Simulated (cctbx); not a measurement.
# Bonding in the diffraction of GeSe

GeSe (space group Fm3̄m, No. 225), a = 5.622 Å. Static structure factors of the conventional cell, from a PBE density from GPAW (a 450 eV cutoff and 6 × 6 × 6 k-points), are set against those of free spherical atoms at the same places. The geometry is the one relaxed with PBE.

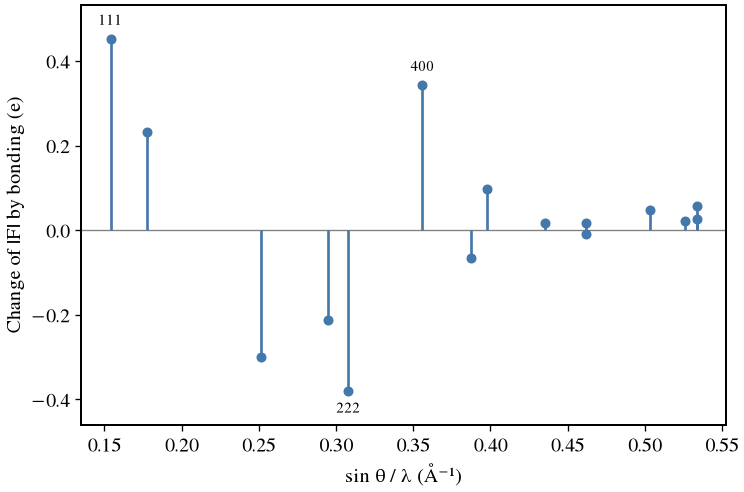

Among the reflections shown the largest change is on 111: |F| goes from 6.58 to 7.04 e, a change of +6.9 %.

| reflection | d (Å) | free atoms (e) | crystal (e) | change (e) |
| --- | --- | --- | --- | --- |
| 111 | 3.246 | 6.58 | 7.04 | 0.453 |
| 200 | 2.811 | 217.34 | 217.58 | 0.232 |
| 220 | 1.988 | 194.56 | 194.26 | −0.300 |
| 311 | 1.695 | 4.78 | 4.57 | −0.212 |
| 222 | 1.623 | 179.26 | 178.88 | −0.381 |
| 400 | 1.406 | 167.41 | 167.75 | 0.344 |
| 331 | 1.290 | 5.14 | 5.07 | −0.066 |
| 420 | 1.257 | 157.54 | 157.64 | 0.097 |

The run says nothing on whether this crystal structure is the stable one.

Values given without a source come from calculations.

Measured cost of this study's runs, whether or not they are used above (GeSe), on shared hosts:

| program | run | level | atoms | k-mesh | cutoff | hardware | wall time |
| --- | --- | --- | --- | --- | --- | --- | --- |
| GPAW | SCF and density | PBE | 2 | 6×6×6 | 450 eV | 4 MPI ranks of Arm Neoverse V2 | 3.5 s |
| cctbx | structure factors | – | – | – | – | 1 thread of Arm Neoverse V2 | 0.22 s |

Each time is that of one step. Some steps read the files of earlier runs, which need not all be listed here.
